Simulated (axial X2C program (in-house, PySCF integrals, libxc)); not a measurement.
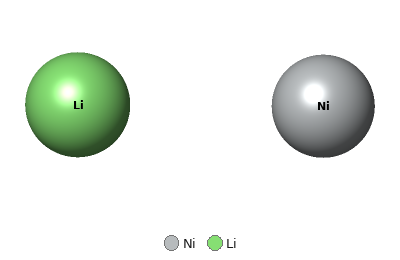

Figure 1. The molecule at the reference distance of 2.603 Å.

# Relativistic diatomic calculation, with input and output: NiLi⁺

NiLi⁺, single determinant with Ω = 2 (not the lowest found). Computed at this level: PBE0, two-component X2C with atomic mean-field Coulomb and Gaunt terms, Ni dyall-cv3z, Li dyall-cv3z (cores contracted) (axial X2C program (in-house, PySCF integrals, libxc)).

### Input
```
{"zs": [28, 3], "q": 1, "bas": ["dyall-cv3z", "dyall-cv3z"], "levels": ["PBE0", "HF", "PW91"], "cc": true, "r0": 2.43, "thr": -2.0, "nmax": 90, "npts": 10, "nst": 2, "ntry": 6}
```

The line is the task of a batch: nuclear charges, charge, bases, the levels to run, a first guess of the distance and further settings. This report covers PBE0 with spin-orbit coupling. The log is that of the reference distance 2.603 Å, started from orbitals converged before.

The run was one of a batch that the task file lists, launched with:
```bash
python <driver script> task.json out
```

### Output
```
two-component X2C + atomic mean field  PBE0
basis functions 146  fitting functions 784  grid points 5083
iter        total energy     max residual
   1      -1527.226979157     7.65e-05
   2      -1527.226979157     3.14e-05
   3      -1527.226979162     4.38e-05
   4      -1527.226979163     4.83e-06
converged
one-electron -2149.70494651  Coulomb 671.24588034  exact exchange -16.01239590  xc functional -49.38246603  nuclear repulsion 17.07679052  atomic mean-field constant -0.44984159
```

### The points of the curve

| R (Å) | E (hartree) | dipole (D; origin at the first atom, positive when the second is positive) | highest filled (eV) | lowest empty (eV) |
| --- | --- | --- | --- | --- |
| 2.265 | −1527.219899 | 7.21 | −11.76 | −8.58 |
| 2.369 | −1527.223392 | 7.61 | −11.62 | −8.48 |
| 2.447 | −1527.225138 | 7.92 | −11.52 | −8.40 |
| 2.525 | −1527.226295 | 8.23 | −11.41 | −8.32 |
| 2.603 | −1527.226979 | 8.56 | −11.30 | −8.24 |
| 2.694 | −1527.227294 | 8.94 | −11.18 | −8.15 |
| 2.785 | −1527.227214 | 9.34 | −11.05 | −8.05 |
| 2.902 | −1527.226663 | 9.85 | −10.89 | −7.93 |
| 3.046 | −1527.225527 | 10.51 | −10.69 | −7.79 |

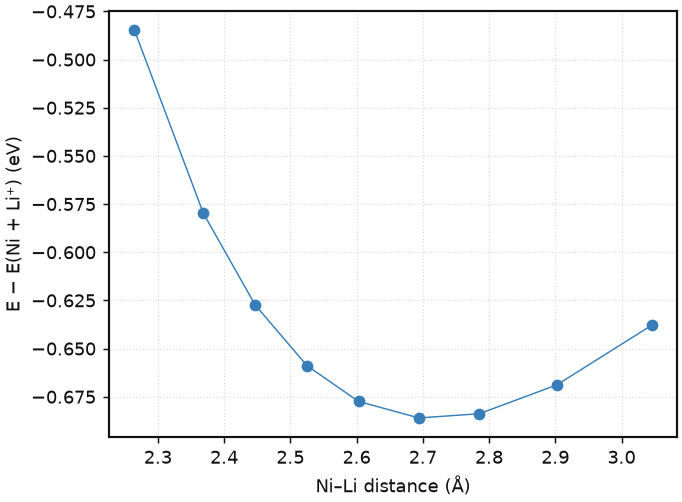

Figure 2. Energy at 9 bond lengths, for one set of occupations held fixed; the line joins the points. A polynomial of degree 6 through 8 points gives rₑ = 2.718 Å, ωₑ = 230.3 cm⁻¹, ωₑxₑ = 1.7 cm⁻¹ and Bₑ = 0.3647 cm⁻¹. The minimum lies 0.69 eV below Ni + Li⁺, each computed as one determinant at the same level.

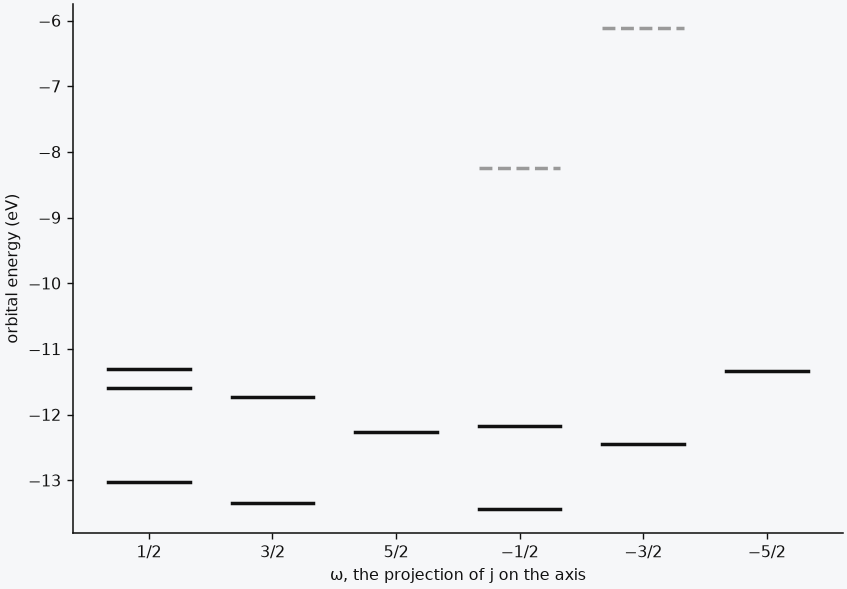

Figure 3. Orbital energies near the frontier at 2.60 Å, filled (solid) and empty (dashed). The highest filled spinor (1/2; 55 % Ni s, 18 % Li s) lies at −11.30 eV, the lowest empty one (−1/2; 56 % Ni s, 21 % Li s) at −8.24 eV.

### Summary

```tsv
quantity	value
outcome	converged
bond length rₑ	2.718 Å
ωₑ	230.3 cm⁻¹
energy at the minimum	−1527.22731 hartree
depth below the fragments	0.69 eV
hardware	1 thread of Arm Neoverse V2, 24 GiB of memory available, shared host
wall time	2.8 s
peak memory	0.6 GiB
```

### Remarks

To bear in mind: 9 of the 10 points asked for were kept.
